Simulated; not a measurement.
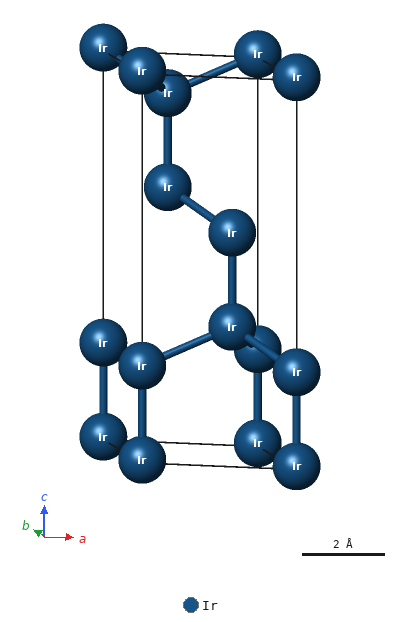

The structure (ball-and-stick view of the cell 3 times as large as that of the calculation, set on its symmetry axes, seen slightly off an axis). An atom can appear more than once, as a periodic image. Near neighbours in the periodic cell (some may lie outside the picture): Ir has 4 Ir at 2.33 to 2.44 Å.

## Single-point calculation of Ir

Ir (R-3m, 2 atoms in the cell), computed with DFT, PBE, all-electron LAPW, scalar-relativistic, no spin polarisation.

It belongs to a series of runs on one base structure; here: atom 1 (Ir) moved by [0.046188, 0.046188, 0.046188] A. Figures and captions count atoms from 1; the log counts them from 0 in places.

Input file
```yaml
crystal:
  lattice:
    - [0.0, 2.7838723031, 2.7838723031]
    - [2.7838723031, 0.0, 2.7838723031]
    - [2.7838723031, 2.7838723031, 0.0]
  atoms:
    - { symbol: Ir, position: [0.0082956391, 0.0082956391, 0.0082956391] }
    - { symbol: Ir, position: [0.25, 0.25, 0.25] }
kpoints:
  mp_grid: { grid: [12, 12, 12] }
scf:
  occupations: { method: fermi_dirac, width: 0.05 }
hamiltonian:
  xc: pbe
  pseudopotentials: { kind: all_electron, lapw: { basis_error: 0.00025 } }
output:
  forces: true
  stress: true
  eigenvalues: true
```

Command:
```bash
dft run input.yaml --threads 1 --pin off --max-ram 2048MiB --backend cpu --events-out ev --progress --plain --runs-dir out
```

Output
```
LAPW: plane waves up to 11.219 Å⁻¹, error target 2.5e-4 eV per atom; small_component_spin mean_spin; Ir in spheres of 1.165 Å, 49 of its electrons in bands, Dirac shells [] (how accurate: hamiltonian.pseudopotentials.lapw.basis_error, Limitations)
Engine: dft, aarch64-unknown-linux-gnu
Pseudopotentials: kind: all_electron
Pseudopotential: Ir, LAPW, valence charge 49, lapw/all_electron/scalar/gaussian/Ir, Koelling and Harmon's equation, gaussian nucleus
Functional definition: PBE
  parameter kappa = 0.804
  parameter beta = 0.06672455060314922
  exchange = pbe_x(kappa = kappa, mu = beta*pi^2/3)
  correlation = pbe_c(beta = beta)
Crystal: 2 atoms, lattice volume = 43.150 Å³
Basis set: ecut = 479.5576614165926 eV, 965 PW (Γ), exchange–correlation at level 2
Bands: 59, of which v1, the nominal top of the filled ones, is band 49 counted from 1 (48 counted from 0)
Symmetry: 12 space group operations
Space group: R-3m (ITA 166), of the structure as read, at distance tolerance 3.5e-5 Å
k-points: 189 of 1728
Non-local potential: Ir, projectors of the file, none
Initial density: superposition of atomic densities (chi_scale 0.1, normalization cell)
Initial wavefunctions: plane waves of lowest kinetic energy (no species holds an atomic orbital)
Functional: x = pbe(κ = 0.804, μ = 0.2195149727645171), c = pbe(β = 0.06672455060314922)
iter 1 solved again at ethr=3.36e-4 eV; its pass at ethr=1.00e-1 eV (dr2=3.29e-1 eV) is discarded
SCF iter   1: F=—  HF=-970049.988531 eV  |F-HF|=—  |Δ(HF+E_count)|=         —  Δρ=3.51e-2  dr2=3.31e-1  ethr=3.36e-4  ⟨swp⟩=2.6  Hψ=67205  notcnv=0
preconditioner: auto → LDOS  [metal: Δε(μ)=0.004 eV  Ē_g=12.672 eV  σ=0.050 eV  W_gap=0.02  n_scr=14 (ndim 8)  ℏωp=24.0 eV  f_vac=0.281  D(μ)=2.06/eV (n_scr^D=14)  β→1.0]
iter 2 solved again at ethr=5.73e-6 eV; its pass at ethr=3.36e-4 eV (dr2=5.62e-3 eV) is discarded
SCF iter   2: F=—  HF=-970049.905987 eV  |F-HF|=—  |Δ(HF+E_count)|=   8.25e-2  Δρ=5.06e-3  dr2=5.63e-3  ethr=5.73e-6  ⟨swp⟩=2.0  Hψ=56807  notcnv=0
SCF iter   3: F=—  HF=-970049.905202 eV  |F-HF|=—  |Δ(HF+E_count)|=   7.85e-4  Δρ=2.27e-3  dr2=1.73e-3  ethr=5.73e-6  ⟨swp⟩=3.0  Hψ=35259  notcnv=0
SCF iter   4: F=—  HF=-970049.892865 eV  |F-HF|=—  |Δ(HF+E_count)|=         —  Δρ=1.06e-3  dr2=4.61e-4  ethr=1.76e-6  ⟨swp⟩=2.0  Hψ=32244  notcnv=0
the basis was enlarged: its passes take 1.2 MiB over the memory plan, 1 of 1 planned eigensolver slots
SCF iter   5: F=—  HF=-970049.891154 eV  |F-HF|=—  |Δ(HF+E_count)|=   1.71e-3  Δρ=2.08e-4  dr2=1.05e-5  ethr=4.70e-7  ⟨swp⟩=2.9  Hψ=32588  notcnv=0
SCF iter   6: F=—  HF=-970049.891018 eV  |F-HF|=—  |Δ(HF+E_count)|=   1.37e-4  Δρ=6.92e-5  dr2=2.34e-6  ethr=1.07e-8  ⟨swp⟩=3.0  Hψ=33766  notcnv=0
SCF iter   7: F=-970049.891016 eV  HF=-970049.891016 eV  |F-HF|=6.29e-8  |Δ(HF+E_count)|=   2.24e-6  Δρ=1.63e-5  dr2=4.01e-8  ethr=2.39e-9  ⟨swp⟩=2.3  Hψ=32294  notcnv=0
SCF 1 converged in 7 iterations: F = -970049.891016 eV  dr2 = 4.01e-8
SCF converged after 7 iterations
Free energy (F): -970049.891016 eV
Harris-Foulkes:  -970049.891016 eV  (|F-HF|=6.29e-8)
Internal energy: -970049.873949 eV  (E = F + TS)
E sigma→0 (E₀):  -970049.882482 eV
Entropy (-TS):   -0.017067 eV (-8.533 meV/atom)
Fermi energy:    19.363656 eV
--- Per-component energies (eV) ---
  E_band       = -14979.466497
  E_kinetic    = 1097652.396871
  E_xc         = -18946.611572
  E_electrostatic = -2048755.659248  (all electrons and nuclei)
  E_smearing   = -0.017067  (= −TS)
  E_closure    = 0.000000  (closes the sum)
  E_atoms      = -970033.486421  (free atoms, spherical and without spin; not in F)
  Σ components = -970049.891016   (vs F -970049.891016, Δ=0.00e0)
  Basis errors (estimates in eV, not in F): energy 1.0e-4 per atom: plane waves 9.3e-5 (5.6e-5 summed), levels above the bands 4.2e-120, relativity 2.8e-8, radial functions 9.2e-6, core shells 6.1e-11; eigenvalues (radial functions only) 1.0e-7; not estimated: angular momenta, meshes, grids; target (lapw.basis_error) 2.5e-4; muffin-tin radii Ir 1.165 Å
--- Forces (eV/Å), atoms counted from 1 ---
  atom   1  Ir    -0.76384066    -0.76384066    -0.76384066
  atom   2  Ir     0.76384066     0.76384066     0.76384066
  max |Σ_I F_I| component: 0.00e0 eV/Å
--- Stress (GPa, compression-positive) ---
        0.733483       3.420747       3.420747
        3.420747       0.733483       3.420747
        3.420747       3.420747       0.733483
  P = ⅓ Tr σ = 0.7335 GPa (7.335 kbar)
--- Band table (eV; the first three rows and the last of 189) ---
  k-point 0: bands = ["-639.0700", "-639.0700", "-471.7227", "-471.7227", "-471.6894", "-471.6894", "-471.6894", "-471.6894", "-266.2186", "-266.2185", "-266.2119", "-266.2119", "-266.2118", "-266.2118", "-266.1766", "-266.1766", "-266.1766", "-266.1766", "-73.5955", "-73.3854", "-37.9130", "-37.8936", "-37.8936", "-37.8841", "-37.8784", "-37.8784", "-37.8692", "-37.8692", "-37.8622", "-37.8622", "-37.8539", "-37.8468", "-37.8428", "-37.8373", "-30.9109", "-30.6085", "-30.6085", "-30.0576", "-30.0576", "-29.9702", "11.3816", "14.3109", "14.3109", "14.7087", "14.7133", "14.7133", "17.5195", "17.6749", "17.6749", "20.1247", "20.1247", "29.9483", "30.1766", "31.4304", "31.8888", "31.8888", "32.8340", "32.8340", "32.8798"]
  k-point 1: bands = ["-639.0700", "-639.0700", "-471.7227", "-471.7227", "-471.6894", "-471.6894", "-471.6894", "-471.6894", "-266.2186", "-266.2185", "-266.2119", "-266.2119", "-266.2118", "-266.2118", "-266.1766", "-266.1766", "-266.1766", "-266.1766", "-73.5931", "-73.3878", "-37.9129", "-37.8936", "-37.8934", "-37.8844", "-37.8786", "-37.8784", "-37.8692", "-37.8690", "-37.8623", "-37.8622", "-37.8537", "-37.8466", "-37.8430", "-37.8374", "-30.9129", "-30.6129", "-30.6099", "-30.0578", "-30.0531", "-29.9667", "11.4996", "14.2204", "14.2411", "14.7079", "14.8309", "14.8344", "17.4892", "17.5930", "17.6597", "20.1095", "20.1152", "29.4022", "29.9388", "30.9155", "31.4174", "31.5066", "32.4366", "32.4393", "32.5476"]
  k-point 2: bands = ["-639.0700", "-639.0700", "-471.7227", "-471.7227", "-471.6894", "-471.6894", "-471.6894", "-471.6894", "-266.2186", "-266.2185", "-266.2119", "-266.2119", "-266.2118", "-266.2118", "-266.1766", "-266.1766", "-266.1766", "-266.1766", "-73.5864", "-73.3946", "-37.9123", "-37.8935", "-37.8928", "-37.8854", "-37.8793", "-37.8785", "-37.8693", "-37.8685", "-37.8626", "-37.8622", "-37.8531", "-37.8461", "-37.8434", "-37.8376", "-30.9185", "-30.6246", "-30.6137", "-30.0585", "-30.0411", "-29.9573", "11.8368", "14.1089", "14.1630", "14.6961", "15.0217", "15.0248", "17.2722", "17.5689", "17.6438", "20.0582", "20.0761", "27.3474", "29.6007", "30.2792", "30.4950", "31.6520", "32.4708", "32.4764", "32.9031"]
  k-point 188: bands = ["-639.0700", "-639.0700", "-471.7227", "-471.7227", "-471.6894", "-471.6894", "-471.6894", "-471.6894", "-266.2186", "-266.2185", "-266.2119", "-266.2119", "-266.2118", "-266.2118", "-266.1766", "-266.1766", "-266.1766", "-266.1766", "-73.5184", "-73.4634", "-37.9020", "-37.8982", "-37.8872", "-37.8872", "-37.8858", "-37.8858", "-37.8678", "-37.8678", "-37.8626", "-37.8626", "-37.8537", "-37.8431", "-37.8430", "-37.8386", "-30.8445", "-30.7027", "-30.7027", "-30.0422", "-29.9592", "-29.9592", "13.7699", "13.9481", "14.3035", "14.3035", "14.7721", "14.7721", "17.3619", "18.2500", "18.2500", "19.9507", "19.9507", "21.1272", "27.9686", "27.9686", "28.9558", "32.4190", "33.3073", "33.3073", "35.8291"]
```

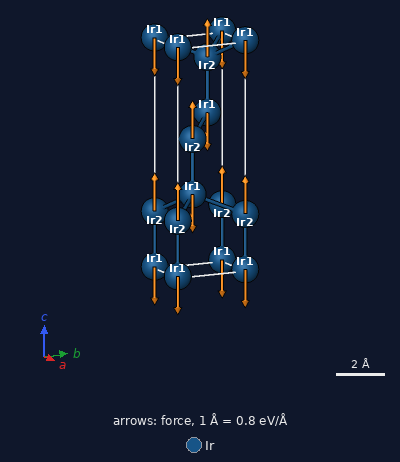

Forces on the atoms as orange arrows (ball-and-stick view of the cell 3 times as large as that of the calculation, set on its symmetry axes, seen slightly off an axis; atoms are numbered from 1 in the order of the input). The largest act on Ir1, Ir2 (1.32 eV/Å). The geometry is not a stationary point of this energy.

Key numbers

```csv
quantity,value
outcome,converged
space group (tolerance 0.01 Å),R-3m (166)
electrons in bands (core shells apart),98
free energy,−970049.8910 eV
Fermi energy,19.364 eV
pressure,0.73 GPa
largest force (length of the vector),1.323 eV/Å
hardware,"1 thread of Arm Neoverse V2, 24 GiB of memory available, shared host"
wall time,2.8 min
peak memory,1.4 GiB
```

Spin–orbit coupling is left out, which matters for Ir.
